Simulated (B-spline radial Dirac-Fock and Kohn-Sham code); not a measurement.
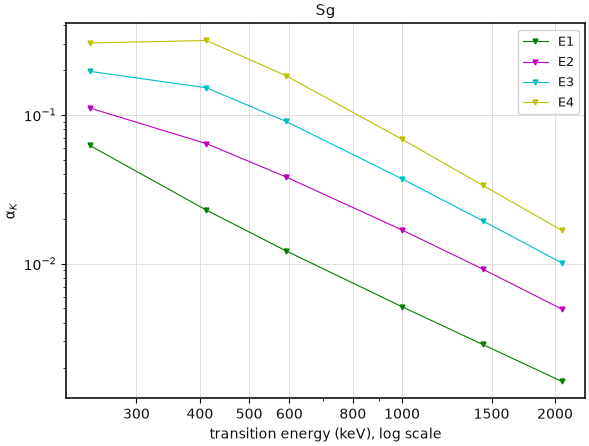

K-shell internal conversion coefficients against transition energy, at the marked points and joined by straight lines (also across edges). The figure is for seaborgium (Z = 106). Level of theory: a Dirac–Hartree–Slater potential of the neutral atom, no hole, surface-current nucleus; calculated with a radial B-spline solver.

Q: How do the multipoles rank at 243 keV?

A: E4 (0.304), E3 (0.196), E2 (0.111), E1 (0.0621).
